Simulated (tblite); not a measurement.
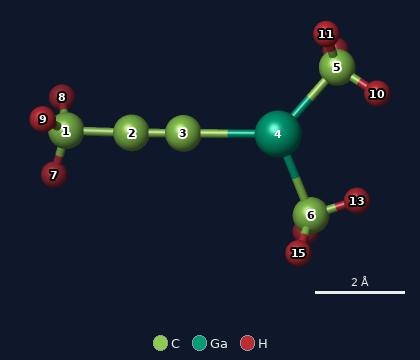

Fig. 1: The structure as given in the input (ball-and-stick view, seen on its broad side; atoms are numbered from 1 in the order of the input). Sticks mark near contacts. Bond lengths as drawn: C–C 1.20 to 1.50 Å, C–Ga 2.03 to 2.18 Å and C–H 1.09 to 1.13 Å.

## Geometry relaxation of C₅H₉Ga (part 1 of 2)

The run: geometry relaxation of C₅H₉Ga. Method and program: GFN2-xTB geometry optimisation, gas phase (tblite 0.8.0).

It belongs to a series of runs on one base structure; here: H on C replaced by CH3.

**What the program printed**
```
step      E/eV     max force
  0    -444.98011    2.971
  1    -445.07166    5.896
  2    -445.37304    2.069
  3    -445.55599    1.407
  4    -445.59849    0.641
  5    -445.62163    0.540
  6    -445.63613    0.387
  7    -445.64961    0.366
  8    -445.65787    0.229
  9    -445.66398    0.207
 10    -445.66940    0.240
 11    -445.67453    0.200
 12    -445.67890    0.186
 13    -445.68369    0.208
 14    -445.68952    0.222
 15    -445.69553    0.244
 16    -445.70027    0.193
 17    -445.70349    0.159
 18    -445.70667    0.187
 19    -445.71149    0.222
 20    -445.71752    0.219
 21    -445.72329    0.242
 22    -445.72878    0.283
 23    -445.73459    0.265
 24    -445.74075    0.295
 25    -445.74679    0.214
 26    -445.75059    0.122
 27    -445.75230    0.110
 28    -445.75340    0.099
 29    -445.75496    0.121
 30    -445.75711    0.132
 31    -445.75939    0.188
 32    -445.76120    0.163
 33    -445.76244    0.083
 34    -445.76326    0.069
 35    -445.76395    0.064
 36    -445.76458    0.083
 37    -445.76510    0.068
 38    -445.76555    0.054
 39    -445.76601    0.065
 40    -445.76656    0.060
 41    -445.76738    0.076
 42    -445.76818    0.066
 43    -445.76860    0.039
 44    -445.76875    0.019
 45    -445.76880    0.016
 46    -445.76883    0.017
 47    -445.76887    0.015
 48    -445.76890    0.013
 49    -445.76894    0.015
 50    -445.76897    0.018
 51    -445.76901    0.016
 52    -445.76906    0.018
 53    -445.76911    0.017
 54    -445.76915    0.019
 55    -445.76918    0.018
 56    -445.76922    0.017
 57    -445.76926    0.017
 58    -445.76931    0.021
 59    -445.76941    0.028
 60    -445.76955    0.037
 61    -445.76973    0.034
 62    -445.76993    0.040
 63    -445.77014    0.050
 64    -445.77034    0.047
 65    -445.77051    0.028
 66    -445.77060    0.019
 67    -445.77064    0.018
 68    -445.77068    0.019
 69    -445.77076    0.022
 70    -445.77087    0.027
 71    -445.77097    0.021
 72    -445.77102    0.012
 73    -445.77103    0.008
```

**Trajectory as extended XYZ (Å, eV, eV/Å), 15 of the 74 frames kept, from step=0 to step=73**
```
15
Properties=species:S:1:pos:R:3:forces:R:3 step=0 energy=-444.98011
C     3.7250   -0.1666    0.3939   -1.5730   0.1080  -0.9680
C     2.2287   -0.0899    0.3700    2.5760  -0.1160   0.3960
C     1.0341   -0.0573    0.3650   -2.9620  -0.0970   0.2150
Ga   -1.1447   -0.0087    0.3086    2.4840   0.4220  -0.9110
C    -2.4483   -1.5535    0.1459    0.3520   0.5150   0.1280
C    -1.7454    1.6992   -0.6640   -0.1280   0.5450   0.4730
H     4.0850    0.7531   -0.1007    0.1210  -0.4830   0.3300
H     3.9525   -1.0498   -0.2387    0.3170   0.5070   0.5790
H     4.0886   -0.2475    1.4183   -0.0020  -0.0770  -0.2940
H    -3.3732   -0.9404    0.0965    0.1030  -0.8850   0.0020
H    -2.3549   -2.1581    1.0550   -0.4670  -0.2090  -0.4090
H    -2.2365   -2.1096   -0.7891   -0.3760   0.1670   0.6660
H    -2.8135    1.3941   -0.5963    0.1650   0.8420  -0.4520
H    -1.4322    1.8753   -1.7151   -0.2720  -0.3670   0.6630
H    -1.5697    2.6677   -0.1149   -0.3380  -0.8730  -0.4170
15
Properties=species:S:1:pos:R:3:forces:R:3 step=5 energy=-445.62163
C     3.6537   -0.1595    0.3700    0.1010  -0.0150  -0.0980
C     2.2042   -0.0931    0.3962   -0.0020  -0.0340  -0.0430
C     0.9901   -0.0770    0.3939    0.2310  -0.1120   0.1540
Ga   -0.9611    0.0159    0.1995   -0.3340  -0.1580  -0.3940
C    -2.3833   -1.4923    0.1705    0.0840   0.0020   0.0340
C    -1.7512    1.6918   -0.6317   -0.0940   0.1530   0.0350
H     4.0900    0.7289   -0.0854   -0.1410   0.0890  -0.0530
H     3.9785   -1.0256   -0.2064   -0.0710  -0.0530  -0.0490
H     4.0679   -0.2525    1.3690   -0.0860  -0.0160   0.2260
H    -3.3697   -1.0117    0.0998    0.1810   0.0000   0.0790
H    -2.3960   -2.1777    1.0210    0.0630   0.0370   0.0050
H    -2.2652   -2.0987   -0.7361    0.0880   0.0580   0.0830
H    -2.8234    1.4756   -0.6365   -0.1210   0.1830  -0.0480
H    -1.4471    1.8412   -1.6703    0.0790  -0.0810   0.0010
H    -1.5919    2.6428   -0.1193    0.0230  -0.0530   0.0690
15
Properties=species:S:1:pos:R:3:forces:R:3 step=10 energy=-445.66940
C     3.6573   -0.1620    0.3693   -0.1220  -0.0060   0.0360
C     2.2047   -0.1056    0.3883    0.1090  -0.0560  -0.0140
C     0.9927   -0.1052    0.4238   -0.2320  -0.0360  -0.0520
Ga   -0.9673   -0.0037    0.1136    0.0400   0.0570   0.0860
C    -2.3620   -1.4968    0.1803    0.0850  -0.0070  -0.0110
C    -1.7762    1.7089   -0.6329    0.0680  -0.1380   0.0050
H     4.0631    0.7406   -0.0919   -0.0260  -0.0570   0.0530
H     3.9726   -1.0313   -0.2114    0.0280   0.0530   0.0430
H     4.0434   -0.2534    1.3874   -0.0210   0.0230  -0.0970
H    -3.3394   -1.0102    0.1182   -0.0190   0.0430   0.0220
H    -2.3761   -2.1763    1.0303    0.1250  -0.0210   0.0810
H    -2.2462   -2.0968   -0.7239    0.0000  -0.1310  -0.0650
H    -2.8537    1.5342   -0.6549   -0.1050   0.1040  -0.0470
H    -1.4341    1.8284   -1.6621   -0.0070   0.1280  -0.0780
H    -1.5833    2.6371   -0.0997    0.0750   0.0440   0.0390
15
Properties=species:S:1:pos:R:3:forces:R:3 step=16 energy=-445.70027
C     3.6202   -0.1699    0.3721    0.0510  -0.0070   0.0100
C     2.1702   -0.1450    0.3784   -0.1020   0.0100   0.0040
C     0.9562   -0.1450    0.4138    0.0900   0.0440  -0.0610
Ga   -0.9859   -0.0009    0.0909    0.0520   0.0750  -0.0730
C    -2.3170   -1.5192    0.1775   -0.0760  -0.0740   0.0050
C    -1.7875    1.7165   -0.6498   -0.0130   0.1810  -0.0650
H     4.0198    0.7381   -0.0772   -0.0700   0.0660  -0.0440
H     3.9800   -1.0231   -0.2009   -0.0290  -0.0610  -0.0310
H     4.0109   -0.2455    1.3849   -0.0470  -0.0260   0.1000
H    -3.2910   -1.0163    0.1472   -0.0450  -0.1340   0.0100
H    -2.2864   -2.1672    1.0539    0.0420  -0.0150   0.0120
H    -2.2401   -2.1508   -0.7134   -0.0150  -0.0060   0.0560
H    -2.8818    1.6367   -0.6912    0.1280  -0.0390   0.0410
H    -1.4354    1.8852   -1.6728    0.0100   0.0040   0.0150
H    -1.5366    2.6142   -0.0790    0.0240  -0.0160   0.0210
15
Properties=species:S:1:pos:R:3:forces:R:3 step=21 energy=-445.72329
C     3.5939   -0.1804    0.3808   -0.0960   0.0070   0.0120
C     2.1426   -0.1769    0.3704    0.0480   0.0190  -0.0450
C     0.9306   -0.1542    0.3678   -0.0670   0.0480  -0.0330
Ga   -1.0024    0.0268    0.0336   -0.0890  -0.2060  -0.0910
C    -2.2873   -1.5507    0.1838   -0.0310   0.0290   0.0100
C    -1.7741    1.7726   -0.6783    0.0970  -0.1220   0.0720
H     3.9456    0.7500   -0.0735    0.0720  -0.1260   0.0810
H     3.9706   -1.0304   -0.1941   -0.0140   0.1000   0.0780
H     3.9552   -0.2487    1.4096    0.0320   0.0160  -0.1160
H    -3.2842   -1.0988    0.1827   -0.0950  -0.0630   0.0790
H    -2.1808   -2.1666    1.0797    0.0240   0.0440  -0.0060
H    -2.2447   -2.2170   -0.6814    0.1030   0.0060  -0.0120
H    -2.8646    1.7137   -0.7042   -0.0250   0.0140   0.0430
H    -1.4271    1.9581   -1.6966    0.0540   0.1040   0.0080
H    -1.4777    2.6106   -0.0460   -0.0120   0.1280  -0.0800
15
Properties=species:S:1:pos:R:3:forces:R:3 step=26 energy=-445.75059
C     3.5475   -0.1885    0.3936    0.0380   0.0190  -0.0130
C     2.1006   -0.1980    0.3472   -0.0680   0.0490  -0.0200
C     0.8900   -0.1454    0.3003    0.0120  -0.0650  -0.0370
Ga   -1.0394    0.0044   -0.0554   -0.0220   0.1200   0.0060
C    -2.2812   -1.5848    0.1936   -0.0330  -0.0410   0.0180
C    -1.7354    1.8154   -0.6925   -0.0440   0.0520  -0.0030
H     3.8997    0.7403   -0.0518    0.1000   0.0510  -0.0020
H     3.9564   -1.0241   -0.1718   -0.0240  -0.0590  -0.0200
H     3.9081   -0.2495    1.4190   -0.0350  -0.0030   0.0510
H    -3.3126   -1.2190    0.2445    0.0180  -0.0440   0.0210
H    -2.0656   -2.1522    1.1040   -0.0050   0.0350  -0.0300
H    -2.2177   -2.2802   -0.6482    0.0140   0.0050   0.0030
H    -2.8311    1.7884   -0.6991    0.0330   0.0250  -0.0110
H    -1.4026    2.0614   -1.7063    0.0100  -0.0550   0.0540
H    -1.4212    2.6398   -0.0429    0.0070  -0.0870  -0.0170
15
Properties=species:S:1:pos:R:3:forces:R:3 step=31 energy=-445.75939
C     3.5222   -0.1869    0.3968   -0.0260   0.0070   0.0130
C     2.0721   -0.1942    0.3226    0.0210   0.0580  -0.0530
C     0.8614   -0.1755    0.2470    0.0060   0.0220  -0.0490
Ga   -1.0736    0.0229   -0.1002    0.0450  -0.1660   0.0750
C    -2.2685   -1.6072    0.1987    0.0260   0.0610  -0.0120
C    -1.7315    1.8473   -0.7045    0.0000  -0.0150  -0.0070
H     3.9012    0.7416   -0.0342    0.0040  -0.0430   0.0020
H     3.9346   -1.0305   -0.1586   -0.0300   0.0220   0.0150
H     3.8555   -0.2505    1.4328   -0.0370  -0.0200   0.0080
H    -3.3140   -1.3001    0.2917   -0.0160  -0.0080  -0.0290
H    -1.9864   -2.1330    1.1135    0.0300  -0.0230   0.0250
H    -2.1965   -2.3228   -0.6256    0.0010   0.0340   0.0100
H    -2.8239    1.8645   -0.7096   -0.0450   0.0310  -0.0130
H    -1.3810    2.1046   -1.7058    0.0120  -0.0250  -0.0480
H    -1.3760    2.6278   -0.0303    0.0090   0.0640   0.0620
15
Properties=species:S:1:pos:R:3:forces:R:3 step=36 energy=-445.76458
C     3.5189   -0.1812    0.3983   -0.0050  -0.0060  -0.0060
C     2.0715   -0.1654    0.3009    0.0190  -0.0120  -0.0090
C     0.8618   -0.1784    0.2168    0.0040   0.0380  -0.0250
Ga   -1.0756    0.0127   -0.0899   -0.0360   0.0700  -0.0270
C    -2.2722   -1.6055    0.2038    0.0080  -0.0300   0.0290
C    -1.7298    1.8482   -0.6997    0.0070  -0.0270   0.0280
H     3.9277    0.7352   -0.0288   -0.0020  -0.0080   0.0160
H     3.9171   -1.0336   -0.1532    0.0040   0.0000   0.0160
H     3.8326   -0.2564    1.4402   -0.0330  -0.0010  -0.0190
H    -3.3249   -1.3222    0.2937    0.0240   0.0260  -0.0010
H    -1.9762   -2.1313    1.1157   -0.0160  -0.0280   0.0090
H    -2.1876   -2.3156   -0.6231    0.0120  -0.0080  -0.0120
H    -2.8239    1.8778   -0.7121    0.0240   0.0090  -0.0050
H    -1.3718    2.0925   -1.7043    0.0000  -0.0130   0.0370
H    -1.3718    2.6312   -0.0241   -0.0100  -0.0110  -0.0320
15
Properties=species:S:1:pos:R:3:forces:R:3 step=42 energy=-445.76818
C     3.5051   -0.1829    0.3974    0.0090  -0.0130   0.0120
C     2.0624   -0.1544    0.2696   -0.0610  -0.0020  -0.0220
C     0.8543   -0.1546    0.1648    0.0050   0.0220  -0.0120
Ga   -1.0912    0.0180   -0.0977    0.0340  -0.0290   0.0290
C    -2.2579   -1.6191    0.2168   -0.0130  -0.0190   0.0160
C    -1.7299    1.8524   -0.6922   -0.0160   0.0620  -0.0150
H     3.9371    0.7282   -0.0145    0.0020   0.0240  -0.0150
H     3.9079   -1.0402   -0.1399    0.0250  -0.0300  -0.0230
H     3.7853   -0.2625    1.4464    0.0140  -0.0030   0.0500
H    -3.3121   -1.3371    0.3058    0.0330  -0.0130   0.0060
H    -1.9598   -2.1484    1.1278   -0.0200   0.0210  -0.0460
H    -2.1691   -2.3232   -0.6163    0.0010   0.0020   0.0240
H    -2.8212    1.9119   -0.7188   -0.0180  -0.0060   0.0040
H    -1.3554    2.0857   -1.6926    0.0060  -0.0020  -0.0170
H    -1.3599    2.6340   -0.0223   -0.0020  -0.0140   0.0090
```

The GFN2-xTB geometry optimisation behind this (15 atoms in its input) took 2 s of wall time on one thread of Intel Xeon at 2.5 GHz, with a peak memory of 0.18 GiB. The host was shared with other jobs.
